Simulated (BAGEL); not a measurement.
**HF/6-31G(d) (density fitting with cc-pvqz-jkfit, spherical functions) run of C5H11N (piperidine)**

What is the vertical ionisation energy of C5H11N (piperidine) at HF/6-31G* (density fitting with cc-pvqz-jkfit, spherical functions)? 

Program for the calculation: BAGEL 1.2.2.

2 further runs of the same task are left out: 2 set aside as unsound or not needed. Runs told in other sessions of the task aren't counted.

## Step 1: The structure to begin with

C5H11N has 17 atoms, charge 0, and is taken as a singlet. As SMILES, `C1CCNCC1`. Geometry: relaxed at PBE0-D4/def2-TZVP. This is one conformer, not always the lowest.

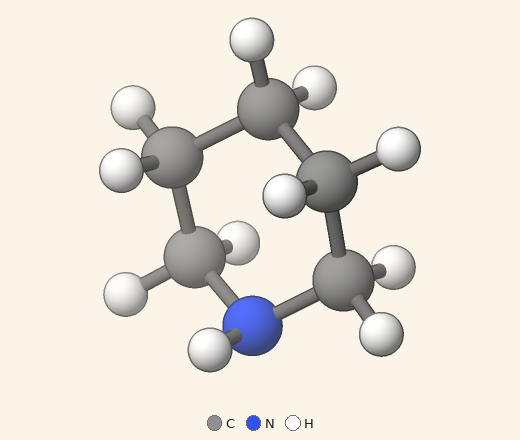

The structure, seen from a chosen angle (carbon grey, nitrogen blue, hydrogen white).

## Step 2: The energy at HF/6-31G(d) (density fitting with cc-pvqz-jkfit, spherical functions)

job.json reads:

```json
{ "bagel" : [

{
  "title" : "molecule",
  "basis" : "6-31gs.json",
  "df_basis" : "cc-pvqz-jkfit",
  "angstrom" : true,
  "geometry" : [
    { "atom" : "C", "xyz" : [   -0.190750,   -0.176300,    1.321270 ] },
    { "atom" : "C", "xyz" : [    1.169220,   -0.390370,    0.669850 ] },
    { "atom" : "C", "xyz" : [    1.005110,   -0.783020,   -0.794540 ] },
    { "atom" : "N", "xyz" : [    0.186370,    0.136340,   -1.566050 ] },
    { "atom" : "C", "xyz" : [   -1.105980,    0.371390,   -0.945270 ] },
    { "atom" : "C", "xyz" : [   -1.024620,    0.809280,    0.513210 ] },
    { "atom" : "H", "xyz" : [   -0.075900,    0.168430,    2.352960 ] },
    { "atom" : "H", "xyz" : [   -0.719550,   -1.136930,    1.370390 ] },
    { "atom" : "H", "xyz" : [    1.738960,   -1.157360,    1.204750 ] },
    { "atom" : "H", "xyz" : [    1.753400,    0.536900,    0.729330 ] },
    { "atom" : "H", "xyz" : [    1.978800,   -0.876380,   -1.283390 ] },
    { "atom" : "H", "xyz" : [    0.531520,   -1.771960,   -0.849800 ] },
    { "atom" : "H", "xyz" : [    0.675930,    1.017760,   -1.672120 ] },
    { "atom" : "H", "xyz" : [   -1.650320,    1.108120,   -1.542510 ] },
    { "atom" : "H", "xyz" : [   -1.676560,   -0.564520,   -1.007450 ] },
    { "atom" : "H", "xyz" : [   -2.030410,    0.903850,    0.935610 ] },
    { "atom" : "H", "xyz" : [   -0.565230,    1.804790,    0.563770 ] }
  ]
},
{ "title" : "hf" },
{ "title" : "print", "file" : "orbitals.molden", "orbitals" : true }

]}
```

The basis set 6-31G* is read from a file made from the Basis Set Exchange's data (not shown).

Launch:

```sh
BAGEL_NUM_THREADS=1 BAGEL job.json > job.out
```

What it wrote:

```text
* using 1 threads per process

  ===============================================================
  ===============================================================

  *** Geometry ***

  { "atom" : "C", "xyz" : [     -0.360465,     -0.333159,      2.496838 ] },
  { "atom" : "C", "xyz" : [      2.209506,     -0.737692,      1.265833 ] },
  { "atom" : "C", "xyz" : [      1.899383,     -1.479693,     -1.501463 ] },
  { "atom" : "N", "xyz" : [      0.352188,      0.257645,     -2.959406 ] },
  { "atom" : "C", "xyz" : [     -2.089999,      0.701825,     -1.786301 ] },
  { "atom" : "C", "xyz" : [     -1.936251,      1.529318,      0.969826 ] },
  { "atom" : "H", "xyz" : [     -0.143430,      0.318287,      4.446450 ] },
  { "atom" : "H", "xyz" : [     -1.359752,     -2.148486,      2.589662 ] },
  { "atom" : "H", "xyz" : [      3.286158,     -2.187093,      2.276648 ] },
  { "atom" : "H", "xyz" : [      3.313446,      1.014594,      1.378234 ] },
  { "atom" : "H", "xyz" : [      3.739390,     -1.656118,     -2.425256 ] },
  { "atom" : "H", "xyz" : [      1.004427,     -3.348519,     -1.605889 ] },
  { "atom" : "H", "xyz" : [      1.277323,      1.923288,     -3.159849 ] },
  { "atom" : "H", "xyz" : [     -3.118653,      2.094043,     -2.914921 ] },
  { "atom" : "H", "xyz" : [     -3.168239,     -1.066788,     -1.903805 ] },
  { "atom" : "H", "xyz" : [     -3.836919,      1.708029,      1.768047 ] },
  { "atom" : "H", "xyz" : [     -1.068130,      3.410559,      1.065371 ] },

  Number of auxiliary basis functions:     1197

  Since a DF basis is specified, we compute 2- and 3-index integrals:
    o Being stored without compression. Storage requirement is 0.108 GB

  Number of basis functions:      106
  Number of electrons      :       48

    * METHOD: MOLECULE                             5.03

  *** RHF ***

  === Nuclear Repulsion ===
   260.0089049812

      * DIIS with orbital gradients will be used.

  === RHF iteration (6-31gs.json) ===
      0       -249.98437120          0.01512709           0.61
      1       -250.14771913          0.00678677           0.59
      2       -250.18253402          0.00190147           0.59
      3       -250.18541861          0.00020950           0.59
      4       -250.18546481          0.00006924           0.57
      5       -250.18547041          0.00001940           0.63
      6       -250.18547115          0.00000651           0.59
      7       -250.18547126          0.00000192           0.59
      8       -250.18547127          0.00000048           0.54
      9       -250.18547127          0.00000016           0.48
     10       -250.18547127          0.00000006           0.59
     11       -250.18547127          0.00000002           0.51
     12       -250.18547127          0.00000000           0.45
    * SCF iteration converged.

    * Permanent dipole moment:
           (   -0.094350,    -0.230741,    -0.445752) a.u.

    * METHOD: HF                                   8.54

    * METHOD: PRINT                                0.03

  ===============================================================
```

Wall time 14 s (1 thread of Intel Xeon Platinum 8259CL at 2.50GHz (Skylake/Cascade Lake), shared host); peak memory 0.35 GiB.

## Step 3: The doublet cation

input.json reads:

```json
{ "bagel" : [

{
  "title" : "molecule",
  "basis" : "6-31gs.json",
  "df_basis" : "cc-pvqz-jkfit",
  "angstrom" : true,
  "geometry" : [
    { "atom" : "C", "xyz" : [      -0.190750,      -0.176300,       1.321270 ] },
    { "atom" : "C", "xyz" : [       1.169220,      -0.390370,       0.669850 ] },
    { "atom" : "C", "xyz" : [       1.005110,      -0.783020,      -0.794540 ] },
    { "atom" : "N", "xyz" : [       0.186370,       0.136340,      -1.566050 ] },
    { "atom" : "C", "xyz" : [      -1.105980,       0.371390,      -0.945270 ] },
    { "atom" : "C", "xyz" : [      -1.024620,       0.809280,       0.513210 ] },
    { "atom" : "H", "xyz" : [      -0.075900,       0.168430,       2.352960 ] },
    { "atom" : "H", "xyz" : [      -0.719550,      -1.136930,       1.370390 ] },
    { "atom" : "H", "xyz" : [       1.738960,      -1.157360,       1.204750 ] },
    { "atom" : "H", "xyz" : [       1.753400,       0.536900,       0.729330 ] },
    { "atom" : "H", "xyz" : [       1.978800,      -0.876380,      -1.283390 ] },
    { "atom" : "H", "xyz" : [       0.531520,      -1.771960,      -0.849800 ] },
    { "atom" : "H", "xyz" : [       0.675930,       1.017760,      -1.672120 ] },
    { "atom" : "H", "xyz" : [      -1.650320,       1.108120,      -1.542510 ] },
    { "atom" : "H", "xyz" : [      -1.676560,      -0.564520,      -1.007450 ] },
    { "atom" : "H", "xyz" : [      -2.030410,       0.903850,       0.935610 ] },
    { "atom" : "H", "xyz" : [      -0.565230,       1.804790,       0.563770 ] }
  ]
},

{ "title" : "uhf", "charge" : 1, "nopen" : 1 },

{ "title" : "print", "file" : "orbitals.molden", "orbitals" : true }

]}
```

The basis set 6-31G* is read from a file made from the Basis Set Exchange's data (not shown).

Launch:

```sh
BAGEL_NUM_THREADS=1 BAGEL input.json > input.out
```

What it wrote:

```text
* using 1 threads per process

  ===============================================================
  ===============================================================

  *** Geometry ***

  { "atom" : "C", "xyz" : [     -0.360465,     -0.333159,      2.496838 ] },
  { "atom" : "C", "xyz" : [      2.209506,     -0.737692,      1.265833 ] },
  { "atom" : "C", "xyz" : [      1.899383,     -1.479693,     -1.501463 ] },
  { "atom" : "N", "xyz" : [      0.352188,      0.257645,     -2.959406 ] },
  { "atom" : "C", "xyz" : [     -2.089999,      0.701825,     -1.786301 ] },
  { "atom" : "C", "xyz" : [     -1.936251,      1.529318,      0.969826 ] },
  { "atom" : "H", "xyz" : [     -0.143430,      0.318287,      4.446450 ] },
  { "atom" : "H", "xyz" : [     -1.359752,     -2.148486,      2.589662 ] },
  { "atom" : "H", "xyz" : [      3.286158,     -2.187093,      2.276648 ] },
  { "atom" : "H", "xyz" : [      3.313446,      1.014594,      1.378234 ] },
  { "atom" : "H", "xyz" : [      3.739390,     -1.656118,     -2.425256 ] },
  { "atom" : "H", "xyz" : [      1.004427,     -3.348519,     -1.605889 ] },
  { "atom" : "H", "xyz" : [      1.277323,      1.923288,     -3.159849 ] },
  { "atom" : "H", "xyz" : [     -3.118653,      2.094043,     -2.914921 ] },
  { "atom" : "H", "xyz" : [     -3.168239,     -1.066788,     -1.903805 ] },
  { "atom" : "H", "xyz" : [     -3.836919,      1.708029,      1.768047 ] },
  { "atom" : "H", "xyz" : [     -1.068130,      3.410559,      1.065371 ] },

  Number of auxiliary basis functions:     1197

  Since a DF basis is specified, we compute 2- and 3-index integrals:
    o Being stored without compression. Storage requirement is 0.108 GB

  Number of basis functions:      106
  Number of electrons      :       48

    * METHOD: MOLECULE                             5.52

  *** Open-shell HF ***

  === Nuclear Repulsion ===
   260.0089049812

      * DIIS with orbital gradients will be used.

  === UHF iteration (6-31gs.json) ===
      0       -249.74003314          0.02330355           1.25
      1       -249.87783557          0.00902598           1.17
      2       -249.90198933          0.00433129           1.06
      3       -249.91054486          0.00226691           1.15
      4       -249.91603681          0.00099664           0.96
      5       -249.91764928          0.00051845           1.08
      6       -249.91803845          0.00011177           1.25
      7       -249.91805578          0.00004569           1.21
      8       -249.91806329          0.00002305           1.03
      9       -249.91806507          0.00001042           0.99
     10       -249.91806553          0.00000429           0.98
     11       -249.91806558          0.00000156           1.01
     12       -249.91806558          0.00000073           1.07
     13       -249.91806559          0.00000026           0.98
     14       -249.91806559          0.00000013           0.97
     15       -249.91806559          0.00000006           0.89
     16       -249.91806559          0.00000003           0.85
     17       -249.91806559          0.00000002           0.84
     18       -249.91806559          0.00000001           0.84
     19       -249.91806559          0.00000001           0.85
    * SCF iteration converged.

    * S^2 (UHF) is 0.7632

    * Permanent dipole moment:
           (   -0.223737,    -0.280653,     0.984099) a.u.

    * METHOD: UHF                                 21.67

    * METHOD: PRINT                                0.04

  ===============================================================
```

Run time: 28 s. Hardware: 1 thread of Intel Xeon Platinum 8259CL at 2.50GHz (Skylake/Cascade Lake), shared host; peak memory 0.35 GiB.

## Step 4: Results

Level: HF/6-31G* (density fitting with cc-pvqz-jkfit, spherical functions).

| quantity | value |
| --- | --- |
| singlet C5H11N: total energy | -250.18547 Eh |
| singlet C5H11N: dipole moment | 1.30 D |
| singlet C5H11N: HOMO energy | -9.53 eV |
| singlet C5H11N: LUMO energy | 6.05 eV |
| singlet C5H11N: HOMO–LUMO gap | 15.59 eV |
| doublet cation: total energy | -249.91807 Eh |
| doublet cation: ⟨S²⟩ | 0.763 |
| vertical ionisation energy (to the doublet cation) | 7.276 eV |

What this shows: Removing an electron at fixed nuclei costs 7.28 eV (168 kcal/mol). The negative HOMO energy of the first species, 9.53 eV, lies 2.26 eV above that difference.
